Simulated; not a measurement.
# Molecular dynamics of C₄H (part 1 of 3)

C₄H (slab, 30 atoms in the cell), computed with DFT PBE, scalar-relativistic, plane waves, PAW, PAW set soft_1, no spin polarisation.

The input holds or restrains some coordinates. It belongs to a series of runs on one base structure; here: dynamics from the start. Figures and captions count atoms from 1; the log counts them from 0 in places.

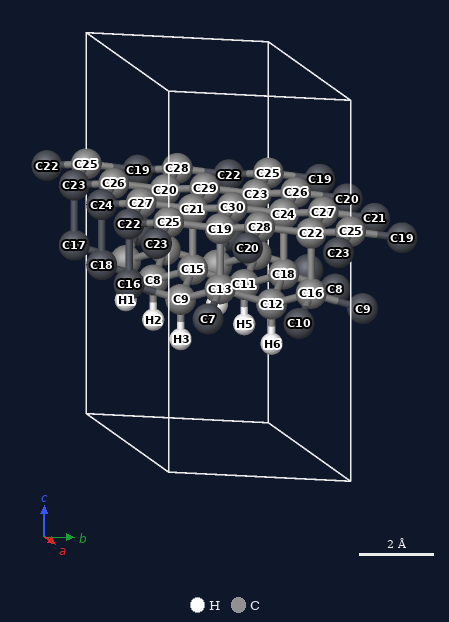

Fig. 1: The input geometry (ball-and-stick view of the cell of the calculation, with the vacuum cut short, seen slightly off an axis; neighbours outside the cell are drawn fainter; atoms are numbered from 1 in the order of the input). An atom can appear more than once, as a periodic image. Near neighbours in the periodic cell (some may lie outside the picture): H has 1 C at 1.10 Å; C has 3 C at 1.55 Å and 1 H at 1.10 Å; C has 4 C at 1.48 to 1.67 Å; C has 3 C at 1.48 Å.

Input file
```yaml
accuracy: low
crystal:
  lattice:
    - [7.573114, 0.0, 0.0]
    - [2.524371, 4.372339, 0.0]
    - [0.0, 0.0, 15.676426]
  atoms:
    - { symbol: H, position: [0.1111111, 0.1666667, 0.0637901] }
    - { symbol: H, position: [0.44444443, 0.1666667, 0.0637901] }
    - { symbol: H, position: [0.77777777, 0.1666667, 0.0637901] }
    - { symbol: H, position: [0.1111111, 0.6666667, 0.0637901] }
    - { symbol: H, position: [0.44444443, 0.6666667, 0.0637901] }
    - { symbol: H, position: [0.77777777, 0.6666667, 0.0637901] }
    - { symbol: C, position: [0.1111111, 0.1666667, 0.1339591] }
    - { symbol: C, position: [0.44444443, 0.1666667, 0.1339591] }
    - { symbol: C, position: [0.77777777, 0.1666667, 0.1339591] }
    - { symbol: C, position: [0.1111111, 0.6666667, 0.1339591] }
    - { symbol: C, position: [0.44444443, 0.6666667, 0.1339591] }
    - { symbol: C, position: [0.77777777, 0.6666667, 0.1339591] }
    - { symbol: C, position: [-0.1111111, 0.3333333, 0.1668292] }
    - { symbol: C, position: [0.22222223, 0.3333333, 0.1668292] }
    - { symbol: C, position: [0.55555557, 0.3333333, 0.1668292] }
    - { symbol: C, position: [-0.1111111, 0.8333333, 0.1668292] }
    - { symbol: C, position: [0.22222223, 0.8333333, 0.1668292] }
    - { symbol: C, position: [0.55555557, 0.8333333, 0.1668292] }
    - { symbol: C, position: [-0.11111088, 0.3333322, 0.27330357] }
    - { symbol: C, position: [0.22222245, 0.3333322, 0.27330357] }
    - { symbol: C, position: [0.55555579, 0.3333322, 0.27330357] }
    - { symbol: C, position: [-0.11111088, 0.8333322, 0.27330357] }
    - { symbol: C, position: [0.22222245, 0.8333322, 0.27330357] }
    - { symbol: C, position: [0.55555579, 0.8333322, 0.27330357] }
    - { symbol: C, position: [2.8e-07, -1.26e-06, 0.29049047] }
    - { symbol: C, position: [0.33333362, -1.26e-06, 0.29049047] }
    - { symbol: C, position: [0.66666695, -1.26e-06, 0.29049047] }
    - { symbol: C, position: [2.8e-07, 0.49999874, 0.29049047] }
    - { symbol: C, position: [0.33333362, 0.49999874, 0.29049047] }
    - { symbol: C, position: [0.66666695, 0.49999874, 0.29049047] }
basis:
  ecutwfc: 420.0
kpoints:
  mp_grid: { grid: [2, 3, 1] }
hamiltonian:
  xc: pbe
  pseudopotentials: { kind: paw, paw: { folder: soft_1 } }
scf:
  occupations: { method: fermi_dirac, width: 0.02 }
  lower_state_search: "off"
md:
  timestep: 0.5
  n_steps: 80
  ensemble: nvt_nose_hoover
  temperature: 1200.0
  initial_velocities: maxwell_boltzmann
  seed: 306974
  nose_hoover: { tau: 50.0, chain_length: 1 }
  constraints:
    - { sites: [0, 1, 2, 3, 4, 5, 6, 7, 8, 9, 10, 11, 12, 13, 14, 15, 16, 17] }
```

Command:
```bash
dft run input.yaml --threads 1 --pin off --max-ram 3072MiB --backend cpu --events-out ev --progress --plain --runs-dir out
```

The program's output
```
Warning: md: disabling space-group detection — thermal motion breaks the input geometry's symmetry, so no spatial operation reduces the k-mesh or symmetrises the density; time reversal is kept, so that k and −k are solved as one point where they differ and the mesh holds both, and exact exchange and, on two spinor components, a DFT+U term hold to it where the run has them: on two components no moment then forms, and a state that bears one, which a typed moment (crystal.atoms[].spin; refused beside efield: under a hybrid functional) reaches, can lie lower, under hf by electronvolts; crystal.symmetry.detect: false (a key that needs symmetry detection or time reversal refuses this as the deck is read) with time_reversal: false beside it drops time reversal too
Engine: dft, aarch64-unknown-linux-gnu
Pseudopotentials: kind: paw
Pseudopotential: H, paw, valence charge 1, recommended cutoff 420 eV (normal), [file]
Pseudopotential: C, paw, valence charge 4, recommended cutoff 420 eV (normal), [file]
Functional definition: PBE
  parameter kappa = 0.804
  parameter beta = 0.06672455060314922
  exchange = pbe_x(kappa = kappa, mu = beta*pi^2/3)
  correlation = pbe_c(beta = beta)
Crystal: 30 atoms, lattice volume = 519.081 Å³
Basis set: ecut = 420 eV, 10177 PW (Γ), exchange–correlation on 108×72×216 points (8 copies of the dense FFT grid, shifted against one another)
Bands: 81, of which v1, the nominal top of the filled ones, is band 51 counted from 1 (50 counted from 0)
Symmetry: 1 space group operations
k-points: 4 of 6 (time reversal used)
Non-local potential: H, projectors of the file, l = 0: 2, l = 1: 1
Non-local potential: C, projectors of the file, l = 0: 2, l = 1: 2, l = 2: 1
PAW form: soft (Blöchl's): semilocal exchange-correlation on the pseudo side does not see the compensation charge
PAW one-centre angular grid: H, 110 points (default); XC on 64 Gauss nodes
PAW one-centre angular grid: C, 110 points (default); XC on 64 Gauss nodes
Initial density: superposition of atomic densities (neutral atoms: chi_scale 0, normalization atom)
Initial wavefunctions: pseudopotential atomic-orbital guess
Functional: x = pbe(κ = 0.804, μ = 0.2195149727645171), c = pbe(β = 0.06672455060314922)
SCF iter   1: F=—  HF=-6115.823012 eV  |F-HF|=—  |Δ(HF+E_count)|=         —  Δρ=7.87e-2  dr2=3.17e1  ethr=3.10e-3  ⟨swp⟩=8.0  Hψ=1771  notcnv=0  defer=46
preconditioner: auto → LDOS  [insulator: Δε(μ)=0.286 eV  Ē_g=16.277 eV  σ=0.020 eV  W_gap=0.83  n_scr=80 (ndim 8)  ℏωp=16.5 eV  f_vac=0.569  D(μ)=13.89/eV (n_scr^D=94)  ε∞_Penn≈2.0  β→1.0]
SCF iter   2: F=—  HF=-6105.558543 eV  |F-HF|=—  |Δ(HF+E_count)|=    1.03e1  Δρ=3.10e-2  dr2=5.19e0  ethr=3.10e-3  ⟨swp⟩=4.8  Hψ=801  notcnv=0  defer=93
SCF iter   3: F=—  HF=-6104.539313 eV  |F-HF|=—  |Δ(HF+E_count)|=    1.02e0  Δρ=9.90e-3  dr2=4.77e-1  ethr=3.10e-3  ⟨swp⟩=4.2  Hψ=619  notcnv=0  defer=89
SCF iter   4: F=—  HF=-6104.505116 eV  |F-HF|=—  |Δ(HF+E_count)|=   3.42e-2  Δρ=4.80e-3  dr2=1.24e-1  ethr=4.68e-4  ⟨swp⟩=3.8  Hψ=507  notcnv=0  defer=89
SCF iter   5: F=—  HF=-6104.482069 eV  |F-HF|=—  |Δ(HF+E_count)|=   2.30e-2  Δρ=1.64e-3  dr2=2.01e-2  ethr=1.21e-4  ⟨swp⟩=4.8  Hψ=510  notcnv=0  defer=89
SCF iter   6: F=—  HF=-6104.478593 eV  |F-HF|=—  |Δ(HF+E_count)|=   3.48e-3  Δρ=4.21e-4  dr2=1.39e-3  ethr=1.97e-5  ⟨swp⟩=4.0  Hψ=442  notcnv=0  defer=89
SCF iter   7: F=—  HF=-6104.478510 eV  |F-HF|=—  |Δ(HF+E_count)|=   8.36e-5  Δρ=1.62e-4  dr2=3.36e-4  ethr=1.37e-6  ⟨swp⟩=3.2  Hψ=510  notcnv=0  defer=89
SCF iter   8: F=—  HF=-6104.478474 eV  |F-HF|=—  |Δ(HF+E_count)|=   3.58e-5  Δρ=7.47e-5  dr2=5.47e-5  ethr=3.30e-7  ⟨swp⟩=3.0  Hψ=411  notcnv=0  defer=89
SCF iter   9: F=—  HF=-6104.478394 eV  |F-HF|=—  |Δ(HF+E_count)|=   7.94e-5  Δρ=1.68e-5  dr2=2.65e-6  ethr=5.36e-8  ⟨swp⟩=2.0  Hψ=441  notcnv=0  defer=89
SCF iter  10: F=—  HF=-6104.478554 eV  |F-HF|=—  |Δ(HF+E_count)|=   1.59e-4  Δρ=5.49e-6  dr2=1.33e-7  ethr=2.60e-9  ⟨swp⟩=2.0  Hψ=496  notcnv=0  defer=89
SCF iter  11: F=-6104.478554 eV  HF=-6104.478554 eV  |F-HF|=5.37e-8  |Δ(HF+E_count)|=   5.28e-8  Δρ=1.29e-6  dr2=1.08e-8  ethr=2.94e-11  ⟨swp⟩=5.2  Hψ=1165  notcnv=0
SCF 1 converged in 11 iterations: F = -6104.478554 eV  dr2 = 1.08e-8
  greatest PAW one-centre occupation: 0.659 electrons in one spin orbital (limit 2), on the C atom at site 25 (counted from 0), in its partial waves of l = 0
md step     0: t =     0.00 fs  T =  1200.0 K  F+E_penalty+E_count = -6104.47855404 eV  E_kin = 1.861344 eV  conserved = -6102.61721006 eV  (11 SCF iters)
Initial density: handed on by an earlier stage of this run
Initial wavefunctions: those handed on with the density
iter 1 solved again at ethr=2.53e-5 eV; its pass at ethr=3.10e-3 eV (dr2=2.58e-2 eV) is discarded
SCF iter   1: F=—  HF=-6104.468957 eV  |F-HF|=—  |Δ(HF+E_count)|=         —  Δρ=2.02e-3  dr2=2.83e-2  ethr=2.53e-5  ⟨swp⟩=5.5  Hψ=1829  notcnv=0
preconditioner: auto → LDOS  [insulator: Δε(μ)=0.158 eV  Ē_g=14.828 eV  σ=0.020 eV  W_gap=0.96  n_scr=80 (ndim 8)  ℏωp=16.5 eV  f_vac=0.599  D(μ)=3.56/eV (n_scr^D=10)  ε∞_Penn≈2.2  β→1.0]
SCF iter   2: F=—  HF=-6104.465740 eV  |F-HF|=—  |Δ(HF+E_count)|=   3.22e-3  Δρ=1.07e-3  dr2=9.10e-3  ethr=2.53e-5  ⟨swp⟩=3.8  Hψ=693  notcnv=0
SCF iter   3: F=—  HF=-6104.465477 eV  |F-HF|=—  |Δ(HF+E_count)|=   2.63e-4  Δρ=1.51e-4  dr2=1.22e-4  ethr=8.92e-6  ⟨swp⟩=4.2  Hψ=625  notcnv=0  defer=1
SCF iter   4: F=—  HF=-6104.465520 eV  |F-HF|=—  |Δ(HF+E_count)|=   4.24e-5  Δρ=6.89e-5  dr2=3.69e-5  ethr=1.20e-7  ⟨swp⟩=3.0  Hψ=657  notcnv=0  defer=15
SCF iter   5: F=—  HF=-6104.465453 eV  |F-HF|=—  |Δ(HF+E_count)|=   6.68e-5  Δρ=3.05e-5  dr2=1.00e-5  ethr=3.61e-8  ⟨swp⟩=2.2  Hψ=549  notcnv=0  defer=15
SCF iter   6: F=—  HF=-6104.465613 eV  |F-HF|=—  |Δ(HF+E_count)|=   1.60e-4  Δρ=1.30e-5  dr2=2.16e-6  ethr=9.83e-9  ⟨swp⟩=2.2  Hψ=493  notcnv=0  defer=15
SCF iter   7: F=—  HF=-6104.465613 eV  |F-HF|=—  |Δ(HF+E_count)|=   5.50e-7  Δρ=5.27e-6  dr2=3.32e-7  ethr=2.12e-9  ⟨swp⟩=2.5  Hψ=502  notcnv=0  defer=15
SCF iter   8: F=-6104.465613 eV  HF=-6104.465613 eV  |F-HF|=3.33e-8  |Δ(HF+E_count)|=   1.34e-7  Δρ=1.75e-6  dr2=2.87e-8  ethr=2.94e-11  ⟨swp⟩=3.8  Hψ=1370  notcnv=0
SCF 2 converged in 8 iterations: F = -6104.465613 eV  dr2 = 2.87e-8
  greatest PAW one-centre occupation: 0.660 electrons in one spin orbital (limit 2), on the C atom at site 29 (counted from 0), in its partial waves of l = 0
md step     1: t =     0.50 fs  T =  1191.7 K  F+E_penalty+E_count = -6104.46561272 eV  E_kin = 1.848457 eV  conserved = -6102.61715646 eV  (8 SCF iters)
[... from here on the SCF iterations and repeated set-up lines of each step are left out, up to the last step ...]
md step     2: t =     1.00 fs  T =  1167.8 K  F+E_penalty+E_count = -6104.42843436 eV  E_kin = 1.811404 eV  conserved = -6102.61703441 eV  (8 SCF iters)
md step     3: t =     1.50 fs  T =  1129.5 K  F+E_penalty+E_count = -6104.36888097 eV  E_kin = 1.752047 eV  conserved = -6102.61685121 eV  (9 SCF iters)
md step     4: t =     2.00 fs  T =  1078.7 K  F+E_penalty+E_count = -6104.28978246 eV  E_kin = 1.673215 eV  conserved = -6102.61661765 eV  (9 SCF iters)
md step     5: t =     2.50 fs  T =  1017.7 K  F+E_penalty+E_count = -6104.19477052 eV  E_kin = 1.578539 eV  conserved = -6102.61634699 eV  (4 SCF iters)
md step     6: t =     3.00 fs  T =   949.1 K  F+E_penalty+E_count = -6104.08806716 eV  E_kin = 1.472235 eV  conserved = -6102.61605471 eV  (4 SCF iters)
md step     7: t =     3.50 fs  T =   876.1 K  F+E_penalty+E_count = -6103.97424373 eV  E_kin = 1.358867 eV  conserved = -6102.61575703 eV  (3 SCF iters)
md step     8: t =     4.00 fs  T =   801.4 K  F+E_penalty+E_count = -6103.85796993 eV  E_kin = 1.243096 eV  conserved = -6102.61546992 eV  (5 SCF iters)
md step     9: t =     4.50 fs  T =   728.1 K  F+E_penalty+E_count = -6103.74377070 eV  E_kin = 1.129435 eV  conserved = -6102.61520744 eV  (4 SCF iters)
md step    10: t =     5.00 fs  T =   658.9 K  F+E_penalty+E_count = -6103.63580311 eV  E_kin = 1.022027 eV  conserved = -6102.61498161 eV  (12 SCF iters)
md step    11: t =     5.50 fs  T =   596.0 K  F+E_penalty+E_count = -6103.53766160 eV  E_kin = 0.924455 eV  conserved = -6102.61480167 eV  (5 SCF iters)
md step    12: t =     6.00 fs  T =   541.3 K  F+E_penalty+E_count = -6103.45221935 eV  E_kin = 0.839582 eV  conserved = -6102.61467437 eV  (4 SCF iters)
md step    13: t =     6.50 fs  T =   496.1 K  F+E_penalty+E_count = -6103.38151528 eV  E_kin = 0.769439 eV  conserved = -6102.61460411 eV  (4 SCF iters)
md step    14: t =     7.00 fs  T =   461.1 K  F+E_penalty+E_count = -6103.32669439 eV  E_kin = 0.715171 eV  conserved = -6102.61459069 eV  (3 SCF iters)
md step    15: t =     7.50 fs  T =   436.5 K  F+E_penalty+E_count = -6103.28800699 eV  E_kin = 0.677038 eV  conserved = -6102.61462890 eV  (4 SCF iters)
md step    16: t =     8.00 fs  T =   421.9 K  F+E_penalty+E_count = -6103.26486623 eV  E_kin = 0.654465 eV  conserved = -6102.61471197 eV  (5 SCF iters)
md step    17: t =     8.50 fs  T =   416.6 K  F+E_penalty+E_count = -6103.25595768 eV  E_kin = 0.646158 eV  conserved = -6102.61483127 eV  (3 SCF iters)
md step    18: t =     9.00 fs  T =   419.2 K  F+E_penalty+E_count = -6103.25938892 eV  E_kin = 0.650248 eV  conserved = -6102.61497501 eV  (4 SCF iters)
md step    19: t =     9.50 fs  T =   428.4 K  F+E_penalty+E_count = -6103.27286204 eV  E_kin = 0.664465 eV  conserved = -6102.61513171 eV  (5 SCF iters)
md step    20: t =    10.00 fs  T =   442.5 K  F+E_penalty+E_count = -6103.29385170 eV  E_kin = 0.686306 eV  conserved = -6102.61529095 eV  (12 SCF iters)
md step    21: t =    10.50 fs  T =   459.8 K  F+E_penalty+E_count = -6103.31976967 eV  E_kin = 0.713207 eV  conserved = -6102.61544474 eV  (5 SCF iters)
md step    22: t =    11.00 fs  T =   478.8 K  F+E_penalty+E_count = -6103.34809957 eV  E_kin = 0.742666 eV  conserved = -6102.61558747 eV  (5 SCF iters)
md step    23: t =    11.50 fs  T =   497.9 K  F+E_penalty+E_count = -6103.37649390 eV  E_kin = 0.772347 eV  conserved = -6102.61571558 eV  (4 SCF iters)
md step    24: t =    12.00 fs  T =   515.8 K  F+E_penalty+E_count = -6103.40284255 eV  E_kin = 0.800145 eV  conserved = -6102.61582594 eV  (4 SCF iters)
md step    25: t =    12.50 fs  T =   531.4 K  F+E_penalty+E_count = -6103.42533132 eV  E_kin = 0.824249 eV  conserved = -6102.61591475 eV  (5 SCF iters)
md step    26: t =    13.00 fs  T =   543.6 K  F+E_penalty+E_count = -6103.44250022 eV  E_kin = 0.843196 eV  conserved = -6102.61597854 eV  (4 SCF iters)
md step    27: t =    13.50 fs  T =   551.8 K  F+E_penalty+E_count = -6103.45329800 eV  E_kin = 0.855929 eV  conserved = -6102.61601410 eV  (4 SCF iters)
md step    28: t =    14.00 fs  T =   555.6 K  F+E_penalty+E_count = -6103.45712245 eV  E_kin = 0.861831 eV  conserved = -6102.61602050 eV  (3 SCF iters)
md step    29: t =    14.50 fs  T =   554.9 K  F+E_penalty+E_count = -6103.45384042 eV  E_kin = 0.860755 eV  conserved = -6102.61599815 eV  (2 SCF iters)
md step    30: t =    15.00 fs  T =   549.9 K  F+E_penalty+E_count = -6103.44378389 eV  E_kin = 0.853012 eV  conserved = -6102.61594773 eV  (11 SCF iters)
md step    31: t =    15.50 fs  T =   541.1 K  F+E_penalty+E_count = -6103.42772318 eV  E_kin = 0.839353 eV  conserved = -6102.61587313 eV  (3 SCF iters)
md step    32: t =    16.00 fs  T =   529.2 K  F+E_penalty+E_count = -6103.40681971 eV  E_kin = 0.820918 eV  conserved = -6102.61577930 eV  (3 SCF iters)
md step    33: t =    16.50 fs  T =   515.2 K  F+E_penalty+E_count = -6103.38256168 eV  E_kin = 0.799176 eV  conserved = -6102.61567026 eV  (4 SCF iters)
md step    34: t =    17.00 fs  T =   500.2 K  F+E_penalty+E_count = -6103.35668548 eV  E_kin = 0.775849 eV  conserved = -6102.61555139 eV  (4 SCF iters)
md step    35: t =    17.50 fs  T =   485.3 K  F+E_penalty+E_count = -6103.33108548 eV  E_kin = 0.752819 eV  conserved = -6102.61542956 eV  (3 SCF iters)
md step    36: t =    18.00 fs  T =   471.9 K  F+E_penalty+E_count = -6103.30771499 eV  E_kin = 0.732033 eV  conserved = -6102.61531106 eV  (3 SCF iters)
md step    37: t =    18.50 fs  T =   461.2 K  F+E_penalty+E_count = -6103.28848216 eV  E_kin = 0.715402 eV  conserved = -6102.61520073 eV  (2 SCF iters)
```

Run time: the PBE dynamics run behind this (30 atoms in its input) took 12 min of wall time on one thread of Arm Neoverse V1, with a peak memory of 0.76 GiB. The host was shared with other jobs. The program was a development build.
